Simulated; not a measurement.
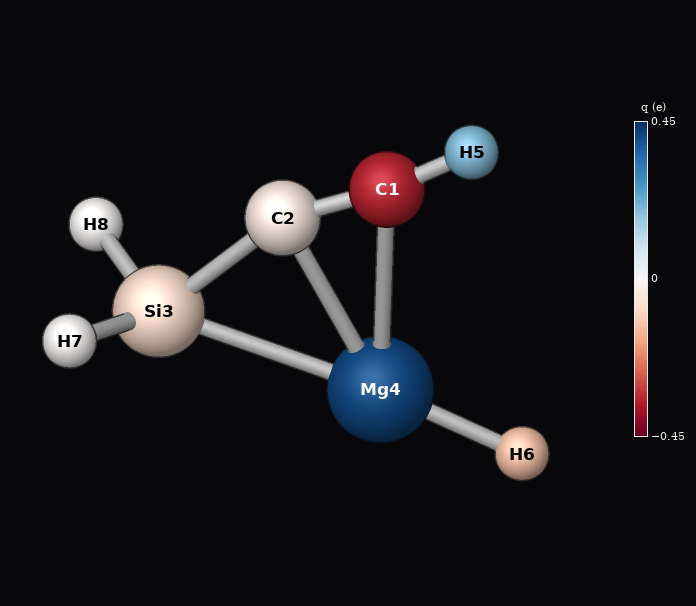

Atoms are coloured by their Mulliken charges. The geometry was computed by an optimisation with PBE0-D4/def2-TZVP. No frequency run is at hand to confirm it as a minimum. Method: RKS PBE0-D4/def2-TZVP.

Q: Which atom carries the highest charge (most positive or least negative)?

A: Mg4 (0.40 e).

Q: And the lowest?

A: C1 (−0.34 e).

List the Mulliken charges.

```json
{"atom": "C1", "value (e)": "−0.34"}
{"atom": "C2", "value (e)": "−0.04"}
{"atom": "Si3", "value (e)": "−0.08"}
{"atom": "Mg4", "value (e)": "0.40"}
{"atom": "H5", "value (e)": "0.19"}
{"atom": "H6", "value (e)": "−0.13"}
{"atom": "H7", "value (e)": "−0.01"}
{"atom": "H8", "value (e)": "−0.01"}
```

Mulliken values depend strongly on the basis set and can even reverse the polarity of a bond.

Cost: the PBE0-D4/def2-TZVP run behind this (8 atoms in its input) took 69 s (wall time) on 2 threads of Intel Xeon at 2.5 GHz. The host was shared, so the time is rough. The program was a development build.
